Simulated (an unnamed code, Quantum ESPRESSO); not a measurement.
# Lattice dynamics of SrInH3 (Pm-3m) in two programs, part 2 of 3

How does SrInH3 (Pm-3m) vibrate, and is this structure a minimum?

Quantum ESPRESSO 7.5; DFT LDA, scalar-relativistic, plane waves, PseudoDojo norm-conserving pseudopotentials.

So far. Step 2 (A probe with smearing): A gap of 0.28 eV on this mesh is too small to trust, so smearing is kept; the start stands at -3.1 GPa. Step 4 (Self-consistent run for the response): The cell stands at -0.009 GPa, close enough for phonons. The relaxed cell has a = 4.481 Å (conventional setting).

The structure was built from a prototype and need not be the compound's stable phase.

## Step 5: Phonons on a q mesh

Linear response treats each wavevector in the unit cell, with no supercell; the 2×2×2 mesh fixes the range of the force constants to be had.

ph.in reads:

```
phonons
&inputph
   prefix = 'x'
   outdir = './tmp'
   fildyn = 'x.dyn'
   tr2_ph = 1.0d-18
   alpha_mix(1) = 0.4
   nmix_ph = 8
   ldisp = .true.
   nq1 = 2
   nq2 = 2
   nq3 = 2
/
```

Run with:

```sh
$ OMP_NUM_THREADS=1 mpirun -n 4 ph.x -nk 4 -in ph.in > ph.out
```

Numbers of over 12 decimals in the logs are rounded to 6 here.

Output:

```text
[banners, grids, parts of the stress and lines that vanish by symmetry left out]
[banner, memory and clock lines left out]
Program PHONON v.7.5

[...]
Exchange-correlation= PW
                           (   1   4   0   0   0   0   0)
[...]
(   4 q-points):
[...]
kinetic-energy cut-off    =      74.0000  Ry
     charge density cut-off    =     296.0000  Ry
     convergence threshold     =      1.0E-18
[...]
Exchange-correlation= PW
                           (   1   4   0   0   0   0   0)
[...]
q = (   0.0000000   0.0000000   0.0000000 )
     49 Sym.Ops. (with q -> -q+G )
     G cutoff =  537.6967  (  52179 G-vectors)     FFT grid: ( 48, 48, 48)
     number of k points=    20  Gaussian smearing, width (Ry)=  0.0020
[...]
Mode symmetry, O_h (m-3m)  point group:
[...]
Representation #   1 modes #   1   2   3
[...]
End of self-consistent calculation
     Convergence has been achieved
     Representation #   2 modes #   4   5   6
[...]
End of self-consistent calculation
     Convergence has been achieved
     Representation #   3 modes #   7   8   9
[...]
End of self-consistent calculation
     Convergence has been achieved
     Representation #   4 modes #  10  11  12
[...]
End of self-consistent calculation
     Convergence has been achieved
[...]
Convergence has been achieved
[...]
q = (    0.000000000   0.000000000   0.000000000 )
[...]
freq (    1) =     -16.432780 [THz] =    -548.138542 [cm-1]
     freq (    2) =     -16.432780 [THz] =    -548.138542 [cm-1]
     freq (    3) =     -16.432780 [THz] =    -548.138542 [cm-1]
     freq (    4) =     -13.705299 [THz] =    -457.159559 [cm-1]
     freq (    5) =     -13.705299 [THz] =    -457.159559 [cm-1]
     freq (    6) =     -13.705299 [THz] =    -457.159559 [cm-1]
     freq (    7) =      -0.032217 [THz] =      -1.074654 [cm-1]
     freq (    8) =      -0.032217 [THz] =      -1.074654 [cm-1]
     freq (    9) =      -0.032217 [THz] =      -1.074654 [cm-1]
     freq (   10) =       2.035466 [THz] =      67.895845 [cm-1]
     freq (   11) =       2.035466 [THz] =      67.895845 [cm-1]
     freq (   12) =       2.035466 [THz] =      67.895845 [cm-1]
     freq (   13) =      41.638774 [THz] =    1388.920012 [cm-1]
     freq (   14) =      41.638774 [THz] =    1388.920012 [cm-1]
[...]
Mode symmetry, O_h (m-3m)  point group:
     freq (   1-   3) =       -548.1  [cm-1]   --> T_1u G_15  G_4- I
     freq (   4-   6) =       -457.2  [cm-1]   --> T_2u G_25  G_5-
     freq (   7-   9) =         -1.1  [cm-1]   --> T_1u G_15  G_4- I
     freq (  10-  12) =         67.9  [cm-1]   --> T_1u G_15  G_4- I
     freq (  13-  15) =       1388.9  [cm-1]   --> T_1u G_15  G_4- I
[...]
Mode symmetry, D_4h(4/mmm) point group:
[...]
Representation #   1 mode #   1
[...]
Convergence has been achieved
     Representation #   2 mode #   2
[...]
Convergence has been achieved
     Representation #   3 mode #   3
[...]
Convergence has been achieved
     Representation #   4 modes #   4   5
[...]
Convergence has been achieved
     Representation #   5 modes #   6   7
[...]
Convergence has been achieved
     Representation #   6 modes #   8   9
[...]
Convergence has been achieved
     Representation #   7 mode #  10
[...]
Convergence has been achieved
[...]
Convergence has been achieved
     Representation #   9 modes #  12  13
[...]
Convergence has been achieved
[...]
q = (    0.000000000   0.000000000  -0.500000000 )
[...]
Mode symmetry, D_4h(4/mmm) point group:
     freq (   1-   2) =       -411.6  [cm-1]   --> E_u  X_5' M_5'
     freq (   3-   3) =       -404.5  [cm-1]   --> B_1g X_2  M_2
     freq (   4-   5) =       -364.1  [cm-1]   --> E_g  X_5  M_5
     freq (   6-   7) =         38.6  [cm-1]   --> E_u  X_5' M_5'
     freq (   8-   8) =         42.0  [cm-1]   --> A_2u X_4' M_4'
     freq (   9-  10) =         52.5  [cm-1]   --> E_g  X_5  M_5
     freq (  11-  11) =        130.0  [cm-1]   --> A_1g X_1  M_1
     freq (  12-  12) =        343.6  [cm-1]   --> A_1g X_1  M_1
     freq (  13-  14) =       1389.2  [cm-1]   --> E_g  X_5  M_5
     freq (  15-  15) =       1429.4  [cm-1]   --> A_2u X_4' M_4'
[...]
Mode symmetry, D_4h(4/mmm) point group:
[...]
Representation #   8 mode #   9
[...]
Convergence has been achieved
     Representation #  11 modes #  14  15
[...]
Convergence has been achieved
[...]
q = (    0.000000000  -0.500000000  -0.500000000 )
[...]
Mode symmetry, D_4h(4/mmm) point group:
     freq (   1-   2) =       -684.8  [cm-1]   --> E_u  X_5' M_5'
     freq (   3-   3) =       -517.6  [cm-1]   --> B_1g X_2  M_2
     freq (   4-   5) =       -319.7  [cm-1]   --> E_g  X_5  M_5
     freq (   6-   6) =        -41.5  [cm-1]   --> A_2u X_4' M_4'
     freq (   7-   8) =         48.8  [cm-1]   --> E_u  X_5' M_5'
     freq (   9-   9) =         50.9  [cm-1]   --> B_1u X_2' M_2'
     freq (  10-  11) =        149.5  [cm-1]   --> E_u  X_5' M_5'
     freq (  12-  12) =        377.0  [cm-1]   --> A_1g X_1  M_1
     freq (  13-  13) =       1389.0  [cm-1]   --> B_1u X_2' M_2'
     freq (  14-  14) =       1403.6  [cm-1]   --> A_2g X_4  M_4
     freq (  15-  15) =       1448.9  [cm-1]   --> B_2g X_3  M_3
[...]
Mode symmetry, O_h (m-3m)  point group:
[...]
Convergence has been achieved
     Representation #   2 mode #   4
[...]
Convergence has been achieved
     Representation #   3 modes #   5   6
[...]
Convergence has been achieved
[...]
Convergence has been achieved
     Representation #   5 modes #  10  11  12
[...]
End of self-consistent calculation
     Convergence has been achieved
     Representation #   6 modes #  13  14  15
[...]
End of self-consistent calculation
     Convergence has been achieved
[...]
q = (   -0.500000000  -0.500000000  -0.500000000 )
[...]
freq (    8) =       3.011462 [THz] =     100.451561 [cm-1]
     freq (    9) =       3.011462 [THz] =     100.451561 [cm-1]
     freq (   10) =       4.537932 [THz] =     151.369106 [cm-1]
     freq (   11) =       4.537932 [THz] =     151.369106 [cm-1]
     freq (   12) =       4.537932 [THz] =     151.369106 [cm-1]
     freq (   13) =      42.238236 [THz] =    1408.915882 [cm-1]
     freq (   14) =      42.238236 [THz] =    1408.915882 [cm-1]
     freq (   15) =      43.644193 [THz] =    1455.813591 [cm-1]
[...]
Mode symmetry, O_h (m-3m)  point group:
     freq (   1-   3) =       -495.9  [cm-1]   --> T_2u G_25  G_5-
     freq (   4-   6) =       -399.1  [cm-1]   --> T_1u G_15  G_4-
     freq (   7-   9) =        100.5  [cm-1]   --> T_1u G_15  G_4-
     freq (  10-  12) =        151.4  [cm-1]   --> T_2g G_25' G_5+
     freq (  13-  14) =       1408.9  [cm-1]   --> E_u  G_12' G_3-
     freq (  15-  15) =       1455.8  [cm-1]   --> A_2u G_2'  G_2-


[key lines of the parts left out:]
the Fermi energy is     4.6224 ev
```

This step gave:

```
largest acoustic frequency at the zone centre before the sum rule  : -1.07 cm⁻¹
highest optical zone-centre mode (no LO-TO term)                   : 1389 cm⁻¹
lowest optical zone-centre mode                                    : -548.1 cm⁻¹
lowest mode on the q mesh (acoustic ones at the zone centre apart) : -684.8 cm⁻¹
```

Frequencies (cm⁻¹) at each irreducible wavevector; negative means imaginary. Frequencies by wavevector:

```tsv
q (fractions)	star	mode 1	mode 2	mode 3	mode 4	mode 13	mode 14	mode 15
0 0 0	1	-548.1	-548.1	-548.1	-457.2	1389	1389	1389
0 0 -0.5	3	-411.6	-411.6	-404.5	-364.1	1389	1389	1429
0 -0.5 -0.5	3	-684.8	-684.8	-517.6	-319.7	1389	1404	1449
-0.5 -0.5 -0.5	1	-495.9	-495.9	-495.9	-399.1	1409	1409	1456
```

The acoustic modes at Γ come out as far as 1.1 cm⁻¹ from zero, where they should vanish, a small numerical error. The lowest optical mode is imaginary, 548i cm⁻¹, an instability at this level and on this k mesh.

## Step 6: Fourier transform to real space

The dynamical matrices of the mesh are Fourier-transformed to force constants in real space.

q2r.in reads:

```
&input
   fildyn = 'x.dyn'
   zasr = 'crystal'
   flfrc = 'x.fc'
/
```

Run with:

```sh
$ q2r.x < q2r.in > q2r.out
```

Output:

```text
[banners, grids, parts of the stress and lines that vanish by symmetry left out]
[banner, memory and clock lines left out]
Program Q2R v.7.5

  reading grid info from file x.dyn0

  reading force constants from file x.dyn1
  Dielectric Tensor not found
  nqs=            1
 q=   0.00000000  0.00000000  0.00000000
  reading force constants from file x.dyn2
  nqs=            3
 q=   0.00000000  0.00000000 -0.50000000
[...]
reading force constants from file x.dyn3
  nqs=            3
[...]
q=  -0.50000000  0.00000000 -0.50000000
  reading force constants from file x.dyn4
  nqs=            1
 q=  -0.50000000 -0.50000000 -0.50000000

      q-space grid ok, #points =    8

      fft-check success (sum of imaginary terms < 10^-12)
```

## Step 7: Interpolated phonon bands

From the force constants any wavevector is cheap; points of the mesh come back as solved, but for the sum rule and, in polar crystals, the LO-TO term at Γ; the rest is interpolation.

matdyn.in reads:

```
&input
   asr = 'crystal'
   flfrc = 'x.fc'
   flfrq = 'x.freq'
   flvec = 'x.modes'
   q_in_band_form = .true.
   q_in_cryst_coord = .true.
/
8
  0.0000000   0.0000000   0.0000000  12  ! GAMMA
  0.0000000   0.5000000   0.0000000  12  ! X
  0.5000000   0.5000000   0.0000000  12  ! M
  0.0000000   0.0000000   0.0000000  12  ! GAMMA
  0.5000000   0.5000000   0.5000000  12  ! R
  0.0000000   0.5000000   0.0000000   1  ! X
  0.5000000   0.5000000   0.5000000  12  ! R
  0.5000000   0.5000000   0.0000000   1  ! M
```

Run with:

```sh
$ matdyn.x -in matdyn.in > matdyn.out
```

Output:

```text
[banner, memory and clock lines left out]
Program MATDYN v.7.5

 mass for atomic type   1 not given; uses mass from file x.fc
 mass for atomic type   2 not given; uses mass from file x.fc
 mass for atomic type   3 not given; uses mass from file x.fc
 Norm of the difference between old and new effective charges:    0.000000

 Norm of the difference between old and new force-constants:   8.78091e-06

     Message from routine matdyn:
     Z* not found in file x.fc, TO-LO splitting at q=0 will be absent!
     Message from routine matdyn:
     Z* not found in file x.fc, TO-LO splitting at q=0 will be absent!

Note: The following floating-point exceptions are signalling: IEEE_UNDERFLOW_FLAG
```

This step gave:

* lowest frequency on the path: -684.8 cm⁻¹

Matdyn.x, sum rule crystal. The phonon branches at the labelled points (cm⁻¹):

```tsv
point	branch 1	branch 2	branch 3	branch 4	branch 12	branch 13	branch 14	branch 15
Γ	-548	-548	-548	-457	68	1389	1389	1389
X	-412	-412	-404	-364	344	1389	1389	1429
M	-685	-685	-518	-320	377	1389	1404	1449
Γ	-548	-548	-548	-457	68	1389	1389	1389
R	-496	-496	-496	-399	151	1409	1409	1456
X	-412	-412	-404	-364	344	1389	1389	1429
jump to R	-496	-496	-496	-399	151	1409	1409	1456
M	-685	-685	-518	-320	377	1389	1404	1449
```

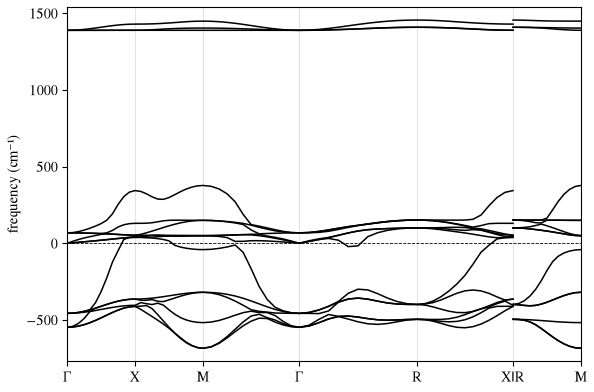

Phonon branches along the path.

Lowest modes at the softest wavevector of the mesh; phase exp(i q.(R + tau)). Modes at q = (0.500, 0.000, 0.500), with each element's share of the kinetic energy (negative means imaginary):

```tsv
mode	frequency (cm⁻¹)	Sr %	In %	H %
1	-684.9	0	0	99
2	-684.9	0	0	99
3	-517.6	0	0	100
4	-319.7	0	0	100
5	-319.7	0	0	100
6	-41.5	0	100	0
```

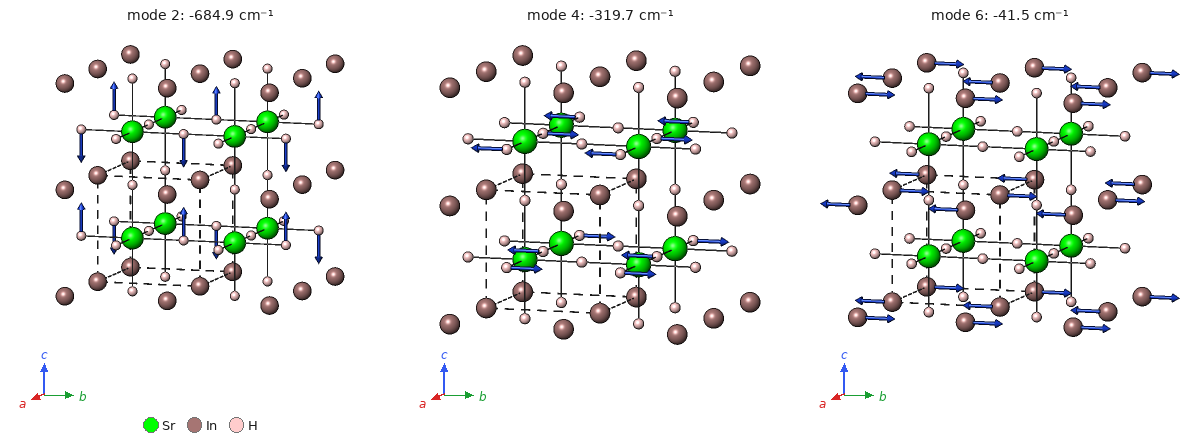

Displacement patterns of modes 2, 4 and 6 at q = (0.500, 0.000, 0.500); arrows are exaggerated. 2×2×2 cells are drawn. Some periodic images of atoms are drawn too.

Force constants by pair (phonopy on the run's constants); pairs near half the supercell's span include their periodic images. Pair force constants, by row:

```tsv
atom	neighbour	distance (Å)	third of the trace (eV/Å²)	along the pair's line (eV/Å²)
Sr1	itself	0	7.176	–
Sr1	H	2.241	-1.079	-3.338
Sr1	In	3.881	-0.1231	-0.5656
Sr1	Sr	4.481	0.0444	-0.0433
Sr1	H	5.01	-0.0423	0.0151
Sr1	Sr	6.338	0.014	-0.1093
Sr1	H	6.722	0.1522	0.2031
In2	itself	0	-0.151	–
In2	H	3.169	0.1151	0.5164
In2	Sr	3.881	-0.1231	-0.5656
In2	In	4.481	-0.0413	-0.4452
In2	H	5.488	0.0095	0.0218
In2	In	6.338	-0.0838	-0.1065
H3	itself	0	2.003	–
H3	Sr	2.241	-1.079	-3.338
H3	H	3.169	7.00e-4	-0.1047
H3	In	3.169	0.1151	0.5164
H3	H	4.481	-0.1855	-0.2332
H3	H	4.481	0.0772	0.046
H3	Sr	5.01	-0.0423	0.0151
H3	H	5.488	-0.0269	-0.0688
H3	In	5.488	0.0095	0.0218
H4	itself	0	2.003	–
H4	Sr	2.241	-1.079	-3.338
H4	H	3.169	7.00e-4	-0.1047
H4	In	3.169	0.1151	0.5164
H4	H	4.481	0.0772	0.046
H4	H	4.481	-0.1855	-0.2332
H4	Sr	5.01	-0.0423	0.0151
H4	H	5.488	-0.0269	-0.0688
```

Mode patterns, pair constants, displacements and means over the zone were worked out by phonopy from the force constants of q2r.x.

The path dips to 685i cm⁻¹.

## Step 8: Sums over the zone

Sums over the zone need many more wavevectors than were solved, so the interpolation is sampled on a dense mesh.

matdyn.in reads:

```
&input
   asr = 'crystal'
   flfrc = 'x.fc'
   dos = .true.
   fldos = 'x.dos'
   nk1 = 10
   nk2 = 10
   nk3 = 10
   deltaE = 1.0
/
```

Run with:

```sh
$ matdyn.x -in matdyn.in > matdyn.out
```

Output:

```text
[banner, memory and clock lines left out]
Program MATDYN v.7.5

 mass for atomic type   1 not given; uses mass from file x.fc
 mass for atomic type   2 not given; uses mass from file x.fc
 mass for atomic type   3 not given; uses mass from file x.fc
 Norm of the difference between old and new effective charges:    0.000000

 Norm of the difference between old and new force-constants:   8.78091e-06

     Message from routine matdyn:
     Z* not found in file x.fc, TO-LO splitting at q=0 will be absent!

Note: The following floating-point exceptions are signalling: IEEE_UNDERFLOW_FLAG
```

Read from the output:

* share of modes beyond 3i cm⁻¹ on the dense interpolated mesh: 0.3947

The phonon density of states has structure finer than the step of the table below, so its rows give means over 200 cm⁻¹, whole bins alone (the curve runs from -685 to 1443 cm⁻¹). Peaks (cm⁻¹: height): total -348.8: 0.0268, 57.2: 0.0653, 141.2: 0.0440, 1401.2: 0.0865; H -348.8: 0.0261, 1401.2: 0.0861; In 57.2: 0.0402; Sr 71.2: 0.0247, 141.2: 0.0391.

Tetrahedra. The phonon density of states by wavenumber; means over each step; values in 1/cm⁻¹/cell:

```tsv
wavenumber (cm⁻¹)	total	H	In	Sr
-400	0.0186	0.0183	3.0e-4	5.3e-6
-200	0.00227	0.00156	6.9e-4	2.0e-5
0	0.0193	7.0e-4	0.0125	0.00615
200	0.0124	0.00211	0.00153	0.00871
400	3.8e-4	3.7e-4	4.1e-6	5.8e-6
600	0	0	0	0
```

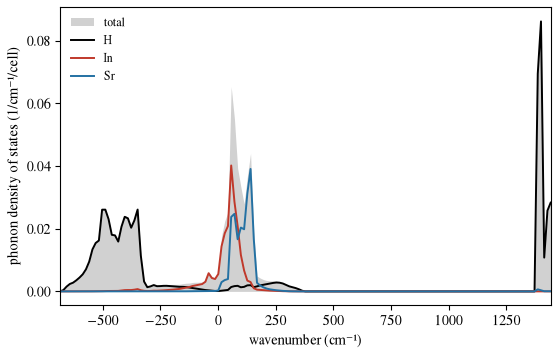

Phonon density of states, plotted against wavenumber.

## Step 9: Modes with the sum rule

A rigid shift of the crystal must cost nothing, but grids and finite bases break this; the acoustic sum rule is imposed before the matrix is diagonalised again.

dynmat.in reads:

```
&input
   fildyn = 'x.dyn1'
   asr = 'simple'
   fileig = 'dynmat.eig'
/
```

Run with:

```sh
$ dynmat.x -in dynmat.in > dynmat.out
```

Output:

```text
[banner, memory and clock lines left out]
Program DYNMAT v.7.5

     Reading Dynamical Matrix from file x.dyn1
     ...Force constants read
     ...epsilon and Z* not read (not found on file)
     A direction for q was not specified:TO-LO splitting will be absent

     Polarizability (A^3 units)
     multiply by 1.000000 for Clausius-Mossotti correction
         0.000000    0.000000    0.000000
         0.000000    0.000000    0.000000
         0.000000    0.000000    0.000000

     IR activities are in (D/A)^2/amu units

# mode   [cm-1]    [THz]      IR
    1   -548.05  -16.4300    0.0000
    2   -548.05  -16.4300    0.0000
    3   -548.05  -16.4300    0.0000
    4   -457.05  -13.7019    0.0000
    5   -457.05  -13.7019    0.0000
    6   -457.05  -13.7019    0.0000
    7     -0.00   -0.0000    0.0000
    8      0.00    0.0000    0.0000
    9      0.00    0.0000    0.0000
   10     67.89    2.0354    0.0000
   11     67.89    2.0354    0.0000
   12     67.89    2.0354    0.0000
   13   1388.92   41.6388    0.0000
   14   1388.92   41.6388    0.0000
   15   1388.92   41.6388    0.0000

[end of the log left out, with the tail of the file of modes that dynmat.x writes under the same name]
```

This step gave:

| Item | Value |
| --- | --- |
| lowest optical zone-centre mode | -548.0 cm⁻¹ |

Unit eigenvectors of the mass-weighted matrix after the sum rule; no LO-TO term. Modes at Γ, with each element's share of the kinetic energy (negative means imaginary):

```tsv
mode	frequency (cm⁻¹)	Sr %	In %	H %
1	-548.0	0	1	99
2	-548.0	0	1	99
3	-548.0	0	1	99
4	-457.0	0	0	100
5	-457.0	0	0	100
6	-457.0	0	0	100
7	0.0	43	56	1
8	0.0	43	56	1
9	0.0	43	56	1
10	67.9	56	43	1
11	67.9	56	43	1
12	67.9	56	43	1
13	1388.9	1	0	99
14	1388.9	1	0	99
15	1388.9	1	0	99
```

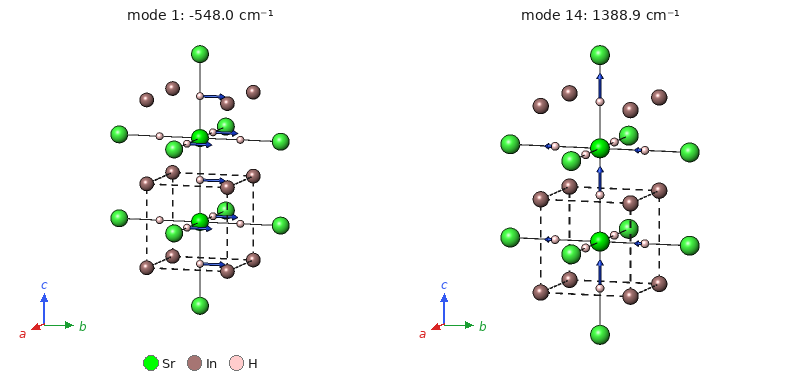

Displacement patterns of modes 1 and 14 at Γ; arrows are exaggerated. 1×1×2 cells are drawn. Some periodic images of atoms are drawn too.

The rule moves no optical mode by more than 0.2 cm⁻¹.

## Step 10: Sum rules set otherwise (asr crystal)

The rule can be imposed in more than one way; the choices should agree where the raw error is small.

dynmat.in reads:

```
&input
   fildyn = 'x.dyn1'
   asr = 'crystal'
   fileig = 'dynmat.eig'
/
```

Run with:

```sh
$ dynmat.x -in dynmat.in > dynmat.out
```

Output:

```text
[banner, memory and clock lines left out]
Program DYNMAT v.7.5

     Reading Dynamical Matrix from file x.dyn1
     ...Force constants read
     ...epsilon and Z* not read (not found on file)
     Acoustic Sum Rule: || Z*(ASR) - Z*(orig)|| =    0.000000E+00
     Acoustic Sum Rule: ||dyn(ASR) - dyn(orig)||=    2.483617E-05
     A direction for q was not specified:TO-LO splitting will be absent

     Polarizability (A^3 units)
     multiply by 1.000000 for Clausius-Mossotti correction
         0.000000    0.000000    0.000000
         0.000000    0.000000    0.000000
         0.000000    0.000000    0.000000

     IR activities are in (D/A)^2/amu units

# mode   [cm-1]    [THz]      IR
    1   -548.08  -16.4311    0.0000
    2   -548.08  -16.4311    0.0000
    3   -548.08  -16.4311    0.0000
    4   -457.16  -13.7053    0.0000
    5   -457.16  -13.7053    0.0000
    6   -457.16  -13.7053    0.0000
    7     -0.00   -0.0000    0.0000
    8      0.00    0.0000    0.0000
    9      0.00    0.0000    0.0000
   10     67.89    2.0354    0.0000
   11     67.89    2.0354    0.0000
   12     67.89    2.0354    0.0000
   13   1388.92   41.6387    0.0000
   14   1388.92   41.6387    0.0000
   15   1388.92   41.6387    0.0000

[end of the log left out, with the tail of the file of modes that dynmat.x writes under the same name]
```

Numbers from this step:

```
lowest optical zone-centre mode : -548.1 cm⁻¹
```

Zone-centre frequencies as printed; negative means imaginary. Modes:

```tsv
mode	frequency (cm⁻¹)
1	-548.1
2	-548.1
3	-548.1
4	-457.2
5	-457.2
6	-457.2
7	0
8	0
9	0
10	67.89
11	67.89
12	67.89
13	1389
14	1389
15	1389
```

Against the first rule no mode moves by more than 0.2 cm⁻¹.

## Step 11: Sum rules set otherwise (asr no)

Without the rule the raw error of the acoustic modes shows.

dynmat.in reads:

```
&input
   fildyn = 'x.dyn1'
   asr = 'no'
   fileig = 'dynmat.eig'
/
```

Run with:

```sh
$ dynmat.x -in dynmat.in > dynmat.out
```

Output:

```text
[banner, memory and clock lines left out]
Program DYNMAT v.7.5

     Reading Dynamical Matrix from file x.dyn1
     ...Force constants read
     ...epsilon and Z* not read (not found on file)
     A direction for q was not specified:TO-LO splitting will be absent

     Polarizability (A^3 units)
     multiply by 1.000000 for Clausius-Mossotti correction
         0.000000    0.000000    0.000000
         0.000000    0.000000    0.000000
         0.000000    0.000000    0.000000

     IR activities are in (D/A)^2/amu units

# mode   [cm-1]    [THz]      IR
    1   -548.14  -16.4328    0.0000
    2   -548.14  -16.4328    0.0000
    3   -548.14  -16.4328    0.0000
    4   -457.16  -13.7053    0.0000
    5   -457.16  -13.7053    0.0000
    6   -457.16  -13.7053    0.0000
    7     -1.07   -0.0322    0.0000
    8     -1.07   -0.0322    0.0000
    9     -1.07   -0.0322    0.0000
   10     67.90    2.0355    0.0000
   11     67.90    2.0355    0.0000
   12     67.90    2.0355    0.0000
   13   1388.92   41.6388    0.0000
   14   1388.92   41.6388    0.0000
   15   1388.92   41.6388    0.0000

[end of the log left out, with the tail of the file of modes that dynmat.x writes under the same name]
```

Zone-centre frequencies as printed; negative means imaginary. Modes:

```tsv
mode	frequency (cm⁻¹)
1	-548.1
2	-548.1
3	-548.1
4	-457.2
5	-457.2
6	-457.2
7	-1.07
8	-1.07
9	-1.07
10	67.9
11	67.9
12	67.9
13	1389
14	1389
15	1389
```

Against the first rule no mode moves by more than 1.1 cm⁻¹.

(Part 2 of 3 ends here.)

[Host names and launcher messages were left out of these logs when they were recorded.]

[Logs are printed without paths, hosts, clocks, repeated set-up lines and the standing remarks that a program may print on its own settings, such as how far it seeks lower states.]

[Hosts, paths, dates, database ids (printed as entryN), source tags and the programs' standing remarks are cut or masked in the printed files.]
